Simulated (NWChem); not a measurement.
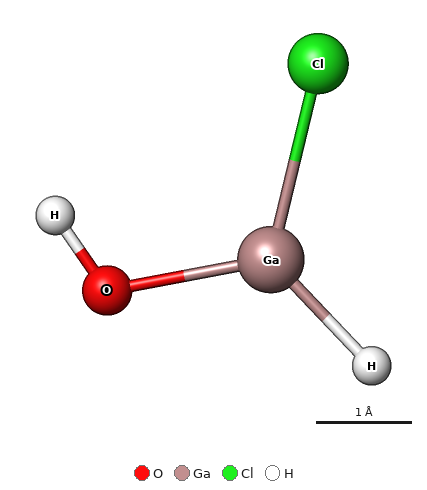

The structure as given in the input (ball-and-stick view, seen at a tilt). Sticks mark near contacts.

**Run report: GaH$_{2}$ClO, single-point calculation**

The run: single-point calculation of GaH$_{2}$ClO. Method and program: BLYP/cc-pVDZ, RKS (NWChem 7.3.0).

Input
```
start calc
memory stack 880 mb heap 220 mb global 1100 mb

geometry units angstroms noautosym nocenter noautoz
   O       -1.162400       0.530740      -0.488600
   Ga       0.460000       0.222840       0.154500
   Cl       0.917500      -1.841860       0.512900
   H       -1.682300      -0.267060      -0.614000
   H        1.467200       1.355340       0.435200
end

basis spherical bse
   * library cc-pVDZ
end

dft
   xc becke88 lyp
   grid fine
   convergence energy 1e-08
   iterations 100
   mulliken
   print low
end

task dft
```

Run on 1 thread of Intel Xeon (Sapphire Rapids), 16 GiB of memory available, shared host.

Run as:
```bash
nwchem calc.nw > calc.out
```

What the program printed
```
Northwest Computational Chemistry Package (NWChem) 7.3.0
             --------------------------------------------------------

           Job information
           ---------------

    nwchem branch   = 7.3.0
    use scalapack   = T
    input           = calc.nw
    prefix          = calc.
    data base       = ./calc.db
    status          = startup
    nproc           =        1

           Memory information
           ------------------

    heap     =     28835838 doubles =      220.0 Mbytes
    stack    =    115343355 doubles =      880.0 Mbytes
    global   =    144179200 doubles =     1100.0 Mbytes (distinct from heap & stack)
    total    =    288358393 doubles =     2200.0 Mbytes
    verify   = yes
    hardfail = no

           Directory information
           ---------------------

  0 permanent = .
  0 scratch   = .

                                NWChem Input Module
                                -------------------

 Scaling coordinates for geometry "geometry" by  1.889725989
 (inverse scale =  0.529177249)

                             Geometry "geometry" -> ""
                             -------------------------

 Output coordinates in angstroms (scale by  1.889725989 to convert to a.u.)

  No.       Tag          Charge          X              Y              Z
 ---- ---------------- ---------- -------------- -------------- --------------
    1 O                    8.0000    -1.16240000     0.53074000    -0.48860000
    2 Ga                  31.0000     0.46000000     0.22284000     0.15450000
    3 Cl                  17.0000     0.91750000    -1.84186000     0.51290000
    4 H                    1.0000    -1.68230000    -0.26706000    -0.61400000
    5 H                    1.0000     1.46720000     1.35534000     0.43520000

      Atomic Mass
      -----------

      O                 15.994910
      Ga                68.925700
      Cl                34.968850
      H                  1.007825

 Effective nuclear repulsion energy (a.u.)     255.0547465609

            Nuclear Dipole moment (a.u.)
            ----------------------------
        X                 Y               Z
 ---------------- ---------------- ----------------
    38.4430737309   -36.0359029721    17.8034864836

            XYZ format geometry
            -------------------
     5
 geometry
 O                    -1.16240000     0.53074000    -0.48860000
 Ga                    0.46000000     0.22284000     0.15450000
 Cl                    0.91750000    -1.84186000     0.51290000
 H                    -1.68230000    -0.26706000    -0.61400000
 H                     1.46720000     1.35534000     0.43520000

 ==============================================================================
                                internuclear distances
 ------------------------------------------------------------------------------
       center one      |      center two      | atomic units |  angstroms
 ------------------------------------------------------------------------------
    2 Ga               |   1 O                |     3.34890  |     1.77216
    3 Cl               |   2 Ga               |     4.05334  |     2.14493
    4 H                |   1 O                |     1.81503  |     0.96047
    5 H                |   2 Ga               |     2.91275  |     1.54136
 ------------------------------------------------------------------------------
                         number of included internuclear distances:          4
 ==============================================================================

 ==============================================================================
                                 internuclear angles
 ------------------------------------------------------------------------------
        center 1       |       center 2       |       center 3       |  degrees
 ------------------------------------------------------------------------------
    2 Ga               |   1 O                |   4 H                |   113.49
    1 O                |   2 Ga               |   3 Cl               |   115.03
    1 O                |   2 Ga               |   5 H                |   122.46
    3 Cl               |   2 Ga               |   5 H                |   122.51
 ------------------------------------------------------------------------------
                            number of included internuclear angles:          4
 ==============================================================================

 Summary of "ao basis" -> "" (spherical)
 ------------------------------------------------------------------------------
       Tag                 Description            Shells   Functions and Types
 ---------------- ------------------------------  ------  ---------------------
 *                          cc-pVDZ                   on all atoms

                                 NWChem DFT Module
                                 -----------------

                      Basis "ao basis" -> "ao basis" (spherical)
                      -----
  [basis functions not shown]

 Summary of "ao basis" -> "ao basis" (spherical)
 ------------------------------------------------------------------------------
       Tag                 Description            Shells   Functions and Types
 ---------------- ------------------------------  ------  ---------------------
 O                          cc-pVDZ                  6       14   3s2p1d
 Ga                         cc-pVDZ                 11       27   5s4p2d
 Cl                         cc-pVDZ                  8       18   4s3p1d
 H                          cc-pVDZ                  3        5   2s1p

  Caching 1-el integrals
   Time after variat. SCF:      4.1

     ---------------------------------------------
      Total Density - Mulliken Population Analysis
     ---------------------------------------------

    Atom       Charge   Shell Charges
 -----------   ------   -------------------------------------------------------
    1 O    8     8.89   2.00  0.87  0.90  3.10  2.02  0.00
    2 Ga  31    29.87   2.00  2.00  2.01  0.69  0.31  6.00  6.00  0.55  0.19  9.94  0.18
    3 Cl  17    17.50   2.00  2.01  0.96  0.96  6.00  3.19  2.38  0.01
    4 H    1     0.69   0.54  0.08  0.07
    5 H    1     1.06   0.63  0.42  0.01
   Time prior to 1st pass:      4.1

           Memory utilization after 1st SCF pass:
           Heap Space remaining (MW):        0.00                  88
          Stack Space remaining (MW):      115.34           115342812

   convergence    iter        energy       DeltaE   RMS-Dens  Diis-err    time
 ---------------- ----- ----------------- --------- --------- ---------  ------
 d= 0,ls=0.0,diis     1  -2461.4778500588 -2.72D+03  2.76D-02  7.85D-01     9.5
 d= 0,ls=0.0,diis     2  -2460.7225363613  7.55D-01  2.12D-02  7.20D+00    14.8
 d= 0,ls=0.0,diis     3  -2461.5549313749 -8.32D-01  6.27D-03  1.49D-01    20.0
 d= 0,ls=0.0,diis     4  -2461.5677726612 -1.28D-02  2.78D-03  6.00D-02    25.3
 d= 0,ls=0.0,diis     5  -2461.5772071652 -9.43D-03  4.03D-04  1.63D-03    30.6
  Resetting Diis
 d= 0,ls=0.0,diis     6  -2461.5773859172 -1.79D-04  8.49D-05  5.65D-05    36.0
 d= 0,ls=0.0,diis     7  -2461.5773935234 -7.61D-06  4.09D-05  1.82D-06    41.3
 d= 0,ls=0.0,diis     8  -2461.5773926423  8.81D-07  2.46D-05  1.04D-05    46.6
 d= 0,ls=0.0,diis     9  -2461.5773937778 -1.14D-06  5.87D-06  2.27D-07    51.9
 d= 0,ls=0.0,diis    10  -2461.5773938055 -2.77D-08  9.33D-07  1.01D-08    57.2
 d= 0,ls=0.0,diis    11  -2461.5773938068 -1.28D-09  1.89D-07  3.02D-10    62.5

         Total DFT energy =    -2461.577393806789
      One electron energy =    -3931.666989667317
           Coulomb energy =     1327.719490673156
    Exchange-Corr. energy =     -112.684641373492
 Nuclear repulsion energy =      255.054746560864

 Numeric. integr. density =       58.000000055266

     Total iterative time =     58.4s

     ---------------------------------------------
      Total Density - Mulliken Population Analysis
     ---------------------------------------------

    Atom       Charge   Shell Charges
 -----------   ------   -------------------------------------------------------
    1 O    8     8.32   2.01  0.84  0.88  2.84  1.74  0.01
    2 Ga  31    30.57   2.00  2.00  2.01  0.88  0.18  6.00  6.00  0.96  0.33  9.88  0.33
    3 Cl  17    17.22   2.00  2.03  0.97  0.91  6.01  3.07  2.21  0.01
    4 H    1     0.84   0.69  0.07  0.08
    5 H    1     1.05   0.70  0.34  0.01

     -------------------------------------------
      Total Density - Lowdin Population Analysis
     -------------------------------------------

    Atom       Charge   Shell Charges
 -----------   ------   -------------------------------------------------------
    1 O    8     8.08   1.91  0.82  0.69  2.67  1.97  0.02
    2 Ga  31    30.94   2.00  1.99  1.84  0.73  0.39  6.00  5.91  1.01  0.57  9.76  0.74
    3 Cl  17    16.98   2.00  1.79  1.05  0.89  5.97  2.93  2.33  0.02
    4 H    1     0.94   0.56  0.18  0.21
    5 H    1     1.06   0.58  0.45  0.04

 Task  times  cpu:       62.5s     wall:       62.5s
 Total times  cpu:       62.5s     wall:       62.5s
```

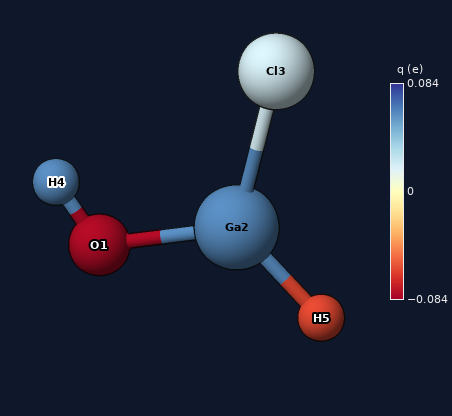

Löwdin charges, as the colour of each atom (ball-and-stick view, seen at a tilt; atoms are numbered from 1 in the order of the input). By element: O −0.08, Ga +0.06, Cl +0.02 and H −0.06 to +0.06 e.

Key numbers

- outcome: converged
- total energy: −2461.577394 hartree
- wall time: 63 s
- peak memory: 0.11 GiB
